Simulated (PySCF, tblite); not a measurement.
# C₂H₃F: deprotonation, NMR shifts, part 2 of 3

tblite 0.8.0 and PySCF 2.14.0. Atoms count from 0.

## (10) Harmonic vibrations (C₂H₂F−, C=[C-]F): PBE0-D3(BJ)/ma-def2-SVP

Job settings and geometry (Å):

```
{"job": {"xc": "PBE0", "basis": "ma-def2-SVP", "d3": "d3bj", "grid": 2, "kind": "hessian"}, "charge": -1, "multiplicity": 1}
C     -0.600882    -0.109654     0.280007
C      0.647108     0.247802    -0.112285
F      1.160868    -0.767931    -0.988091
H     -1.105106    -1.039561    -0.044054
H     -1.152064     0.553689     0.957230
```

The log of the run:

```text
coarse grid: 4504 points
cycle   1  E = -176.7767088198  dE =  7.169e-02  |g| = 4.886e-01  |ddm| = 2.345e+00
cycle   2  E = -176.7362189674  dE =  4.049e-02  |g| = 7.053e-01  |ddm| = 1.778e+00
cycle   3  E = -176.8430112867  dE = -1.068e-01  |g| = 8.023e-02  |ddm| = 9.657e-01
cycle   4  E = -176.8440592805  dE = -1.048e-03  |g| = 4.330e-02  |ddm| = 1.103e-01
cycle   5  E = -176.8445091548  dE = -4.499e-04  |g| = 6.572e-03  |ddm| = 6.098e-02
cycle   6  E = -176.8445156750  dE = -6.520e-06  |g| = 4.351e-03  |ddm| = 2.898e-02
cycle   7  E = -176.8445207849  dE = -5.110e-06  |g| = 2.585e-04  |ddm| = 5.865e-03
final grid: 44768 points
cycle   8  E = -176.8707289766  dE = -7.358e-06  |g| = 5.729e-03  |ddm| = 2.063e-02
cycle   9  E = -176.8707192831  dE =  9.693e-06  |g| = 9.026e-03  |ddm| = 2.129e-02
cycle  10  E = -176.8707371740  dE = -1.789e-05  |g| = 7.419e-04  |ddm| = 1.207e-02
cycle  11  E = -176.8707373027  dE = -1.287e-07  |g| = 1.126e-04  |ddm| = 1.160e-03
cycle  12  E = -176.8707373053  dE = -2.559e-09  |g| = 1.508e-05  |ddm| = 1.797e-04
cycle  13  E = -176.8707373054  dE = -7.316e-11  |g| = 2.451e-06  |ddm| = 6.251e-05
converged SCF energy = -176.8707373054

mode    cm-1
  1     494.6
  2     725.3
  3     752.3
  4     775.2
  5    1020.7
  6    1307.9
  7    1566.1
  8    3034.5
  9    3185.6
ZPE 76.934  H(298)-E 88.317  G(298)-E 13.162 kJ/mol  S 252.07 J/(mol K)
```

It took 15 s on 1 thread of Arm Neoverse V1, shared host; peak memory 0.89 GiB.

Zero-point energy 76.93 kJ/mol (xTB gave 73.03).

## (11) Single point (C₂H₂F−, C=[C-]F): wB97X-D3(BJ)/ma-def2-TZVP

Geometry: PBE0-D3(BJ)/ma-def2-SVP.

Job settings and geometry (Å):

```
{"job": {"kind": "sp", "xc": "wB97X", "basis": "ma-def2-TZVP", "d3": "d3bj", "grid": 2}, "charge": -1, "multiplicity": 1}
C     -0.600882    -0.109654     0.280007
C      0.647108     0.247802    -0.112285
F      1.160868    -0.767931    -0.988091
H     -1.105106    -1.039561    -0.044054
H     -1.152064     0.553689     0.957230
```

The log of the run:

```text
coarse grid: 4504 points
cycle   1  E = -177.2357622349  dE =  6.010e-02  |g| = 5.480e-01  |ddm| = 1.649e+00
cycle   2  E = -177.2501179777  dE = -1.436e-02  |g| = 6.345e-01  |ddm| = 1.119e+00
cycle   3  E = -177.3060267266  dE = -5.591e-02  |g| = 6.469e-02  |ddm| = 3.741e-01
cycle   4  E = -177.3070534997  dE = -1.027e-03  |g| = 2.887e-02  |ddm| = 9.759e-02
cycle   5  E = -177.3073314227  dE = -2.779e-04  |g| = 7.032e-03  |ddm| = 5.494e-02
cycle   6  E = -177.3073649207  dE = -3.350e-05  |g| = 1.657e-03  |ddm| = 3.139e-02
cycle   7  E = -177.3073683703  dE = -3.450e-06  |g| = 4.818e-04  |ddm| = 1.344e-02
final grid: 44768 points
cycle   8  E = -177.3060933441  dE = -2.735e-05  |g| = 4.300e-03  |ddm| = 2.466e-02
cycle   9  E = -177.3060934274  dE = -8.326e-08  |g| = 4.374e-03  |ddm| = 5.431e-03
cycle  10  E = -177.3060960167  dE = -2.589e-06  |g| = 4.692e-04  |ddm| = 2.336e-03
cycle  11  E = -177.3060960595  dE = -4.283e-08  |g| = 1.572e-04  |ddm| = 6.995e-04
cycle  12  E = -177.3060960687  dE = -9.150e-09  |g| = 3.733e-05  |ddm| = 3.350e-04
converged SCF energy = -177.3060960687
```

Run time: 1.6 s. Hardware: 1 thread of Arm Neoverse V1, shared host.

## (12) Single point (C2H3F): wB97X-D3(BJ)/ma-def2-TZVP in dichloromethane

Geometry: PBE0-D3(BJ)/ma-def2-SVP.

Job settings and geometry (Å):

```
{"job": {"kind": "sp", "xc": "wB97X", "basis": "ma-def2-TZVP", "d3": "d3bj", "grid": 2, "solvent": "dichloromethane"}, "charge": 0, "multiplicity": 1}
C     -0.698638    -0.089817     0.001952
C      0.606193     0.145898    -0.025319
F      1.512211    -0.823547     0.126910
H     -1.095820    -1.095659     0.152278
H     -1.392012     0.741795    -0.129342
H      1.071836     1.125285    -0.170904
```

The log of the run:

```text
final grid: 50136 points
cycle   1  E = -177.9470063013  dE = -2.741e-04  |g| = 1.048e-02  |ddm| = 8.982e-02
cycle   2  E = -177.9470268759  dE = -2.057e-05  |g| = 9.070e-03  |ddm| = 2.451e-02
cycle   3  E = -177.9470382606  dE = -1.138e-05  |g| = 1.692e-03  |ddm| = 5.288e-03
cycle   4  E = -177.9470394324  dE = -1.172e-06  |g| = 5.594e-04  |ddm| = 5.066e-03
cycle   5  E = -177.9470395450  dE = -1.126e-07  |g| = 9.790e-05  |ddm| = 1.241e-03
cycle   6  E = -177.9470395491  dE = -4.093e-09  |g| = 2.628e-05  |ddm| = 2.028e-04
converged SCF energy = -177.9470395491
```

Wall time 1.7 s (1 thread of Arm Neoverse V1, shared host).

## (13) Single point (C2H2F−, C=[C-]F): wB97X-D3(BJ)/ma-def2-TZVP in dichloromethane

Geometry: PBE0-D3(BJ)/ma-def2-SVP.

Job settings and geometry (Å):

```
{"job": {"kind": "sp", "xc": "wB97X", "basis": "ma-def2-TZVP", "d3": "d3bj", "grid": 2, "solvent": "dichloromethane"}, "charge": -1, "multiplicity": 1}
C     -0.600882    -0.109654     0.280007
C      0.647108     0.247802    -0.112285
F      1.160868    -0.767931    -0.988091
H     -1.105106    -1.039561    -0.044054
H     -1.152064     0.553689     0.957230
```

The log of the run:

```text
final grid: 44768 points
cycle   1  E = -177.3984710884  dE = -2.177e-03  |g| = 3.385e-02  |ddm| = 4.245e-01
cycle   2  E = -177.3987702880  dE = -2.992e-04  |g| = 2.397e-02  |ddm| = 1.057e-01
cycle   3  E = -177.3989317752  dE = -1.615e-04  |g| = 5.563e-03  |ddm| = 3.427e-02
cycle   4  E = -177.3989526477  dE = -2.087e-05  |g| = 2.339e-03  |ddm| = 2.719e-02
cycle   5  E = -177.3989557913  dE = -3.144e-06  |g| = 5.464e-04  |ddm| = 9.155e-03
cycle   6  E = -177.3989560740  dE = -2.828e-07  |g| = 3.352e-04  |ddm| = 2.094e-03
cycle   7  E = -177.3989561233  dE = -4.924e-08  |g| = 8.215e-05  |ddm| = 7.419e-04
cycle   8  E = -177.3989561299  dE = -6.659e-09  |g| = 1.644e-05  |ddm| = 3.377e-04
converged SCF energy = -177.3989561299
```

Run time: 1.7 s. Hardware: 1 thread of Arm Neoverse V1, shared host.

## (14) Geometry optimisation with GFN2-xTB

This step treats C2H2F−, `[CH-]=CF`.

Job settings and geometry (Å):

```
{"job": {"kind": "relax", "xc": "GFN2-xTB", "basis": "xTB"}, "charge": -1, "multiplicity": 1}
C     -0.682400    -0.095900    -0.003300
C      0.595500     0.154600    -0.048300
F      1.529700    -0.831200     0.130100
H     -1.394500     0.756400    -0.149900
H      1.068600     1.121400    -0.159600
```

The log of the run:

```text
step      E/eV     max force
  0    -274.62116    2.181
  1    -274.76771    1.312
  2    -274.82271    0.627
  3    -274.83013    0.375
  4    -274.83383    0.270
  5    -274.83680    0.042
  6    -274.83687    0.025
  7    -274.83692    0.020
  8    -274.83694    0.018
  9    -274.83696    0.007
```

Step by step:

```csv
step,energy from step 0 (eV),largest force (eV/Å)
0,0.0000,2.1807
1,-0.1466,1.3116
2,-0.2015,0.6270
3,-0.2090,0.3748
4,-0.2127,0.2703
5,-0.2156,0.0417
6,-0.2157,0.0249
7,-0.2158,0.0205
8,-0.2158,0.0182
9,-0.2158,0.0067
```

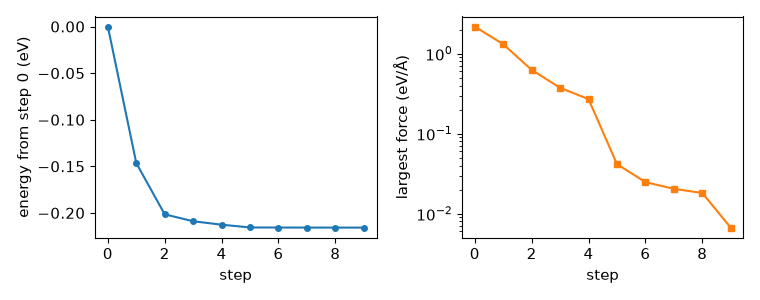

Energy and force, step by step.

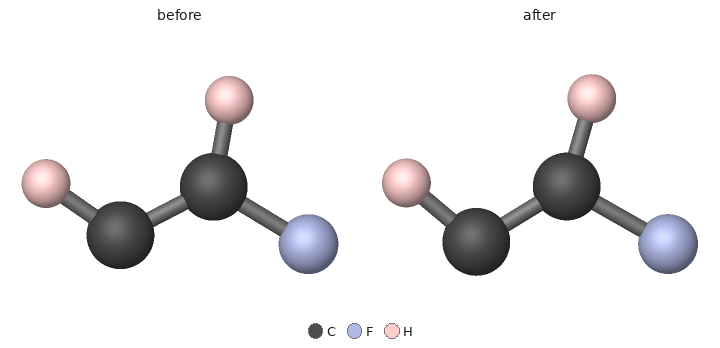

The geometry before (left) and after (right).

Close pairs (by a distance rule), those that changed most:

| bond | before (Å) | after (Å) | change (Å) |
| --- | --- | --- | --- |
| C1–F2 | 1.370 | 1.444 | +0.074 |
| C1–H4 | 1.082 | 1.125 | +0.043 |
| C0–H3 | 1.120 | 1.131 | +0.010 |
| C0–C1 | 1.303 | 1.312 | +0.009 |

The end geometry stands in the next job.

## (15) Infrared spectrum with GFN2-xTB

Job settings and geometry (Å):

```
{"job": {"kind": "ir", "xc": "GFN2-xTB", "basis": "xTB"}, "charge": -1, "multiplicity": 1}
C     -0.730436    -0.158023    -0.003754
C      0.534309     0.188415    -0.037055
F      1.548352    -0.825746     0.127114
H     -1.365032     0.766261    -0.149103
H      1.129640     1.134412    -0.168275
```

The log of the run:

```text
mode    cm-1     km/mol
  1     476.2     13.97
  2     668.1      0.48
  3     729.7    228.00
  4     928.5      5.79
  5    1063.8     43.85
  6    1285.0     58.96
  7    1562.0    130.82
  8    2390.2    734.47
  9    2536.3    595.47
ZPE 69.621  H(298)-E 81.015  G(298)-E 5.874 kJ/mol  S 252.02 J/(mol K)
```

The strongest bands and the atoms that carry them (share of the mass-weighted mode):

| cm⁻¹ | km/mol | atoms |
| --- | --- | --- |
| 476 | 14.0 | C0 33 %, F2 27 %, C1 26 %, H3 12 % |
| 730 | 228.0 | F2 42 %, C1 40 %, H3 14 % |
| 928 | 5.8 | H3 59 %, H4 27 %, C0 11 % |
| 1064 | 43.9 | H3 56 %, C1 15 %, H4 14 %, C0 12 % |
| 1285 | 59.0 | H4 79 % |
| 1562 | 130.8 | C1 50 %, C0 45 % |
| 2390 | 734.5 | H4 77 %, H3 18 % |
| 2536 | 595.5 | H3 73 %, H4 18 % |

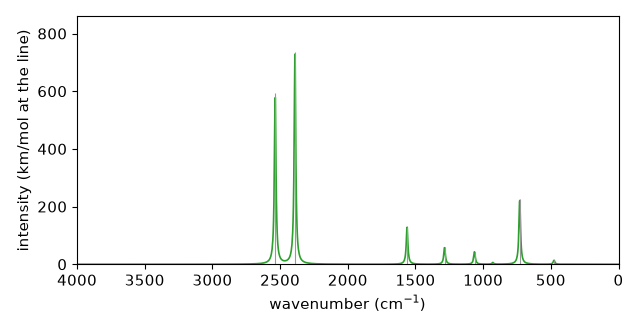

The infrared spectrum from these modes, unscaled. Lines are broadened to a width of 14 cm⁻¹ (Lorentzian).

## (16) Optimising the geometry at PBE0-D3(BJ)/ma-def2-SVP

This step treats C₂H₂F−, `[CH-]=CF`.

Job settings and geometry (Å):

```
{"job": {"xc": "PBE0", "basis": "ma-def2-SVP", "d3": "d3bj", "grid": 1, "kind": "geom"}, "charge": -1, "multiplicity": 1}
C     -0.730436    -0.158023    -0.003754
C      0.534309     0.188415    -0.037055
F      1.548352    -0.825746     0.127114
H     -1.365032     0.766261    -0.149103
H      1.129640     1.134412    -0.168275
```

The log of the run:

```text
step   0  E = -176.86590809  max force = 0.019375
step   1  E = -176.86288941  max force = 0.016982
step   2  E = -176.86545811  max force = 0.009045
step   3  E = -176.86628240  max force = 0.008721
step   4  E = -176.86704707  max force = 0.003076
step   5  E = -176.86710955  max force = 0.000709
step   6  E = -176.86711338  max force = 0.000179
optimisation converged
```

It took 5.4 s on 1 thread of Arm Neoverse V1, shared host.

Relaxation path: (the energy doesn't fall at every step)

```csv
step,energy from step 0 (eV),largest force component (eV/Å)
0,0.0000,0.9963
1,0.0821,0.8732
2,0.0122,0.4651
3,-0.0102,0.4485
4,-0.0310,0.1582
5,-0.0327,0.0365
6,-0.0328,0.0092
```

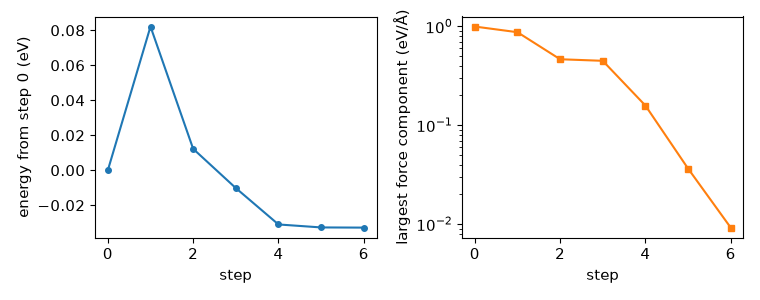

Energy and largest force along the relaxation.

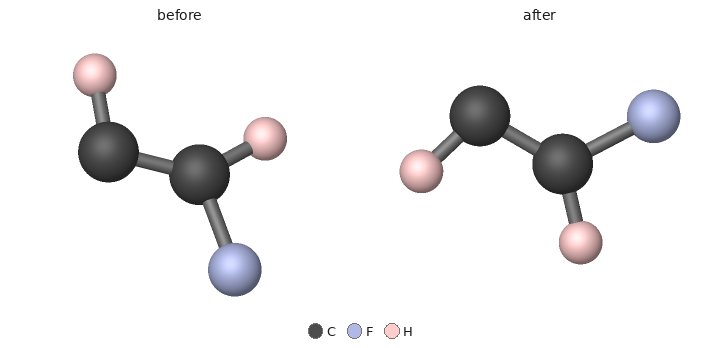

Before and after, at one scale.

Distances of close pairs at the start and the end, largest changes first:

```
 bond  before (Å)  after (Å)  change (Å)
C1–F2       1.444      1.420      -0.023
C0–H3       1.131      1.112      -0.018
C1–H4       1.125      1.108      -0.018
C0–C1       1.312      1.323      +0.011
```

The next job starts from the end point, and lists it.

| at the end point | value |
| --- | --- |
| point group (found at 0.08 Å tolerance) | Cs |
| rotational constants (GHz, main isotopes) | 81.442, 10.439, 9.253 |

## (17) Harmonic vibrations (C₂H₂F−, [CH-]=CF): PBE0-D3(BJ)/ma-def2-SVP

Job settings and geometry (Å):

```
{"job": {"xc": "PBE0", "basis": "ma-def2-SVP", "d3": "d3bj", "grid": 2, "kind": "hessian"}, "charge": -1, "multiplicity": 1}
C     -0.804998     0.376430     0.018736
C      0.516648     0.345433    -0.020753
F      1.315157     1.486652     0.255846
H     -1.157257    -0.646604    -0.238108
H      1.248109    -0.455446    -0.246259
```

The log of the run:

```text
coarse grid: 4504 points
cycle   1  E = -176.7442477819  dE =  1.572e-01  |g| = 5.833e-01  |ddm| = 2.354e+00
cycle   2  E = -176.5964178248  dE =  1.478e-01  |g| = 9.153e-01  |ddm| = 4.836e+00
cycle   3  E = -176.8368152388  dE = -2.404e-01  |g| = 1.209e-01  |ddm| = 4.436e+00
cycle   4  E = -176.8400359345  dE = -3.221e-03  |g| = 6.411e-02  |ddm| = 2.326e-01
cycle   5  E = -176.8409069013  dE = -8.710e-04  |g| = 7.923e-03  |ddm| = 6.877e-02
cycle   6  E = -176.8409165552  dE = -9.654e-06  |g| = 4.911e-03  |ddm| = 1.684e-02
cycle   7  E = -176.8409226112  dE = -6.056e-06  |g| = 7.602e-04  |ddm| = 7.412e-03
final grid: 44768 points
cycle   8  E = -176.8671070490  dE = -7.478e-06  |g| = 5.423e-03  |ddm| = 1.842e-02
cycle   9  E = -176.8671004707  dE =  6.578e-06  |g| = 7.953e-03  |ddm| = 2.044e-02
cycle  10  E = -176.8671142993  dE = -1.383e-05  |g| = 6.161e-04  |ddm| = 9.222e-03
cycle  11  E = -176.8671143806  dE = -8.129e-08  |g| = 1.606e-04  |ddm| = 7.946e-04
cycle  12  E = -176.8671143846  dE = -4.003e-09  |g| = 7.286e-05  |ddm| = 2.516e-04
cycle  13  E = -176.8671143860  dE = -1.378e-09  |g| = 2.207e-05  |ddm| = 2.167e-04
cycle  14  E = -176.8671143862  dE = -1.422e-10  |g| = 9.114e-07  |ddm| = 4.739e-05
cycle  15  E = -176.8671143862  dE = -1.876e-12  |g| = 2.705e-07  |ddm| = 6.238e-06
converged SCF energy = -176.8671143862

mode    cm-1
  1     553.1
  2     714.2
  3     772.9
  4     917.7
  5    1012.9
  6    1294.7
  7    1595.6
  8    2983.4
  9    3041.4
ZPE 77.075  H(298)-E 88.255  G(298)-E 13.508 kJ/mol  S 250.70 J/(mol K)
```

It took 15 s on 1 thread of Arm Neoverse V1, shared host; peak memory 0.9 GiB.

Zero-point energy 77.08 kJ/mol (xTB gave 69.62).

## (18) Single point (C2H2F−, [CH-]=CF): wB97X-D3(BJ)/ma-def2-TZVP

Geometry: PBE0-D3(BJ)/ma-def2-SVP.

Job settings and geometry (Å):

```
{"job": {"kind": "sp", "xc": "wB97X", "basis": "ma-def2-TZVP", "d3": "d3bj", "grid": 2}, "charge": -1, "multiplicity": 1}
C     -0.804998     0.376430     0.018736
C      0.516648     0.345433    -0.020753
F      1.315157     1.486652     0.255846
H     -1.157257    -0.646604    -0.238108
H      1.248109    -0.455446    -0.246259
```

The log of the run:

```text
coarse grid: 4504 points
cycle   1  E = -177.2038192945  dE =  1.544e-01  |g| = 6.315e-01  |ddm| = 1.615e+00
cycle   2  E = -177.2189211054  dE = -1.510e-02  |g| = 6.810e-01  |ddm| = 1.368e+00
cycle   3  E = -177.3005660235  dE = -8.164e-02  |g| = 5.179e-02  |ddm| = 7.543e-01
cycle   4  E = -177.3013159698  dE = -7.499e-04  |g| = 2.847e-02  |ddm| = 1.280e-01
cycle   5  E = -177.3015574583  dE = -2.415e-04  |g| = 1.033e-02  |ddm| = 5.652e-02
cycle   6  E = -177.3015980323  dE = -4.057e-05  |g| = 3.940e-03  |ddm| = 2.936e-02
cycle   7  E = -177.3016076266  dE = -9.594e-06  |g| = 1.472e-03  |ddm| = 1.153e-02
final grid: 44768 points
cycle   8  E = -177.3004598573  dE = -2.772e-05  |g| = 4.747e-03  |ddm| = 2.427e-02
cycle   9  E = -177.3004600045  dE = -1.472e-07  |g| = 4.961e-03  |ddm| = 5.358e-03
cycle  10  E = -177.3004633978  dE = -3.393e-06  |g| = 4.412e-04  |ddm| = 2.493e-03
cycle  11  E = -177.3004634733  dE = -7.550e-08  |g| = 1.952e-04  |ddm| = 1.267e-03
cycle  12  E = -177.3004634971  dE = -2.378e-08  |g| = 5.365e-05  |ddm| = 9.784e-04
cycle  13  E = -177.3004635023  dE = -5.157e-09  |g| = 1.537e-05  |ddm| = 7.725e-04
converged SCF energy = -177.3004635023
```

Run time: 1.7 s. Hardware: 1 thread of Arm Neoverse V1, shared host.

[end of part 2 of 3]
